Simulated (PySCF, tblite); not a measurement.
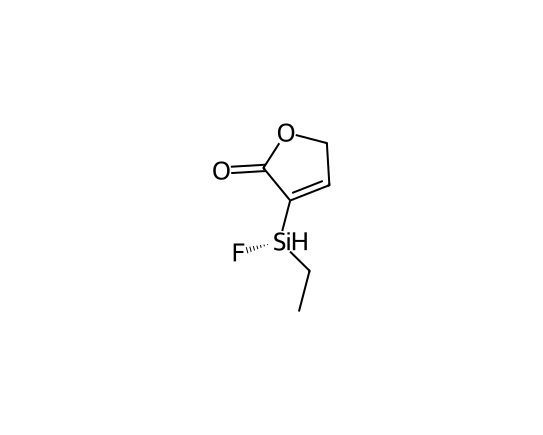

A structural formula.

Transcribe the drawing into SMILES.

CC[Si@H](F)C1=CCOC1=O

Give the formula, hydrogens included.

C6H9FO2Si.

An optimisation with GFN2-xTB gave a structure of which point group?

C1.

More results for the same structure follow; atom numbers are the same in all pictures, views and colours differ. Computed geometry: GFN2-xTB optimisation. A GFN2-xTB frequency run at this geometry shows a minimum.

### Ring current

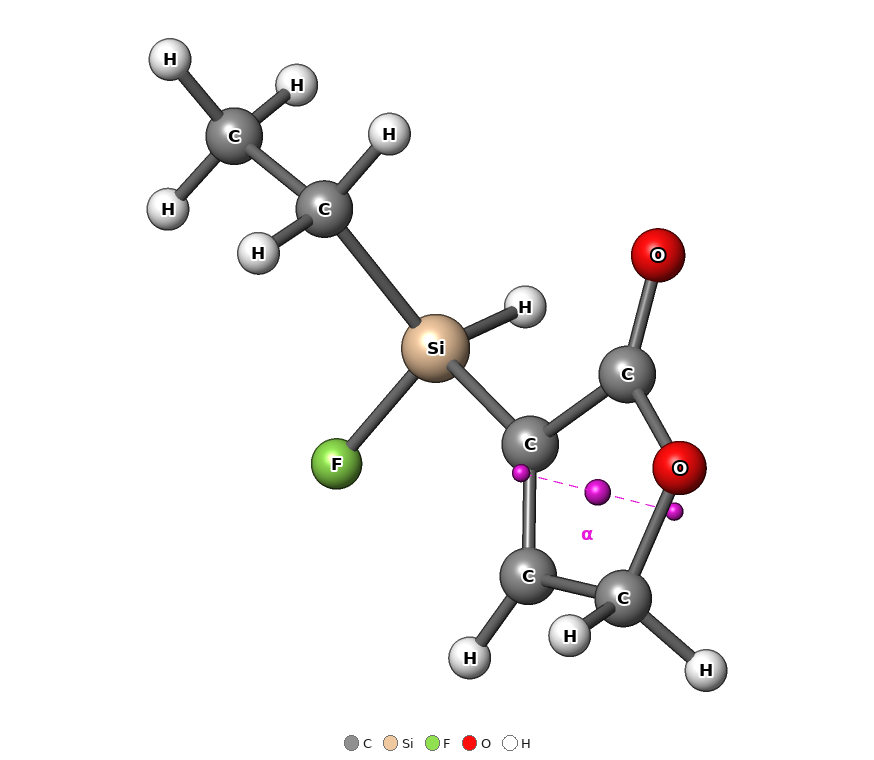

The small points mark where nucleus-independent chemical shifts (NICS) were computed: at the centre of each lettered ring and 1 Å above and below it. A GFN2-xTB frequency run at this geometry shows a minimum. Method: GIAO PBE0/pcSseg-1 NMR shielding, non-relativistic, gas phase (PySCF 2.14.0).

Give NICS(0), NICS(1) and the out-of-plane component NICS(1)zz for each ring (means of the two sides).

```tsv
ring	members	NICS(0)	NICS(1)	NICS(1)zz
α	C4O	−4.0	−4.7	−8.2
```

Values in ppm.

### Electronic properties

A GFN2-xTB frequency run at this geometry shows a minimum. Level of theory: PBE0/pcSseg-1, gas phase (PySCF 2.14.0).

Predict the main results.

- dipole moment: 3.26 D
- HOMO energy (Kohn–Sham orbital): −8.13 eV
- LUMO energy (Kohn–Sham orbital): −1.63 eV
- HOMO–LUMO gap: 6.51 eV

### NMR shielding

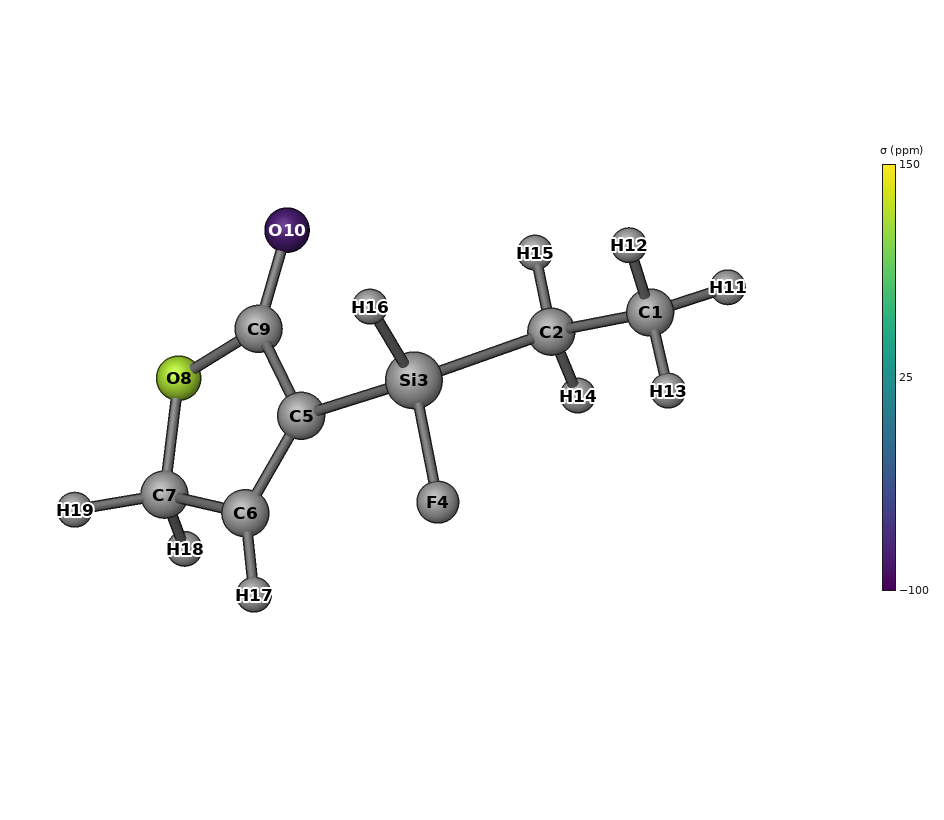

Atoms are coloured by their isotropic NMR shieldings (O only, the others grey). A GFN2-xTB frequency run at this geometry shows a minimum. Level of theory: GIAO PBE0/pcSseg-1 NMR shielding, non-relativistic, gas phase (PySCF 2.14.0).

List the isotropic NMR shieldings of the O atoms.

```
atom  σ (ppm)
  O8    117.7
 O10    −80.2
```

### Charges

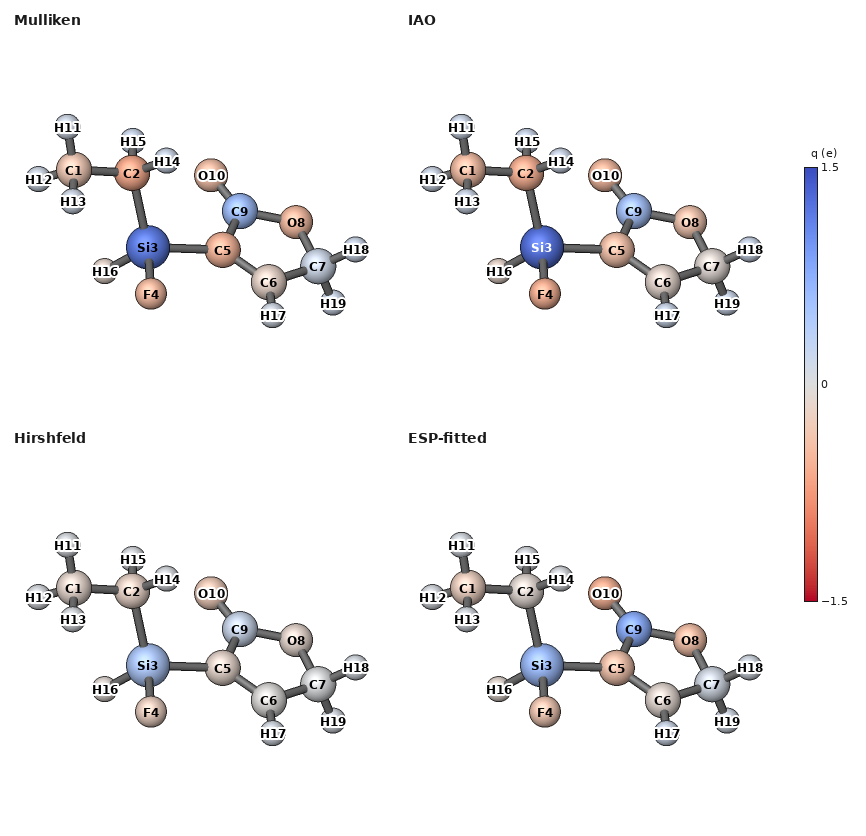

Atomic charges of one calculation by 4 schemes, on one colour scale. A GFN2-xTB frequency run at this geometry shows a minimum. Method: PBE0/pcSseg-1 (PySCF 2.14.0).

On which atom do the schemes disagree most?

On Si3 (from 0.45 to 1.22 e).

List the charges (e), one line for each set of equivalent atoms.

```tsv
atom	Mulliken	IAO	Hirshfeld	ESP-fitted
C1	−0.29	−0.41	−0.11	−0.22
C2	−0.60	−0.56	−0.16	−0.08
Si3	1.14	1.22	0.45	0.60
F4	−0.44	−0.55	−0.21	−0.31
C5	−0.50	−0.38	−0.12	−0.36
C6	−0.15	−0.11	−0.01	−0.09
C7	0.14	−0.07	0.01	0.10
O8	−0.44	−0.33	−0.11	−0.40
C9	0.57	0.51	0.19	0.75
O10	−0.40	−0.45	−0.27	−0.54
H11	0.12	0.15	0.04	0.07
H12	0.12	0.14	0.04	0.06
H13	0.12	0.14	0.04	0.07
H14	0.15	0.15	0.04	0.04
H15	0.17	0.17	0.04	0.05
H16	−0.11	−0.14	−0.07	−0.09
H17	0.11	0.17	0.07	0.15
H18	0.15	0.17	0.06	0.09
H19	0.15	0.17	0.06	0.10
```

Mulliken values depend strongly on the basis set and can even reverse the polarity of a bond. The geometry is semi-empirical. Around Si such bond lengths and angles can be off by a tenth of an ångström or more and by several degrees, and values that hang on the shape move with them.

Wall time with 19 atoms in the input: PBE0/pcSseg-1 NMR shielding in PySCF, 1.7 min, on one thread of Arm Neoverse N1. The hosts were shared, so the times are rough.
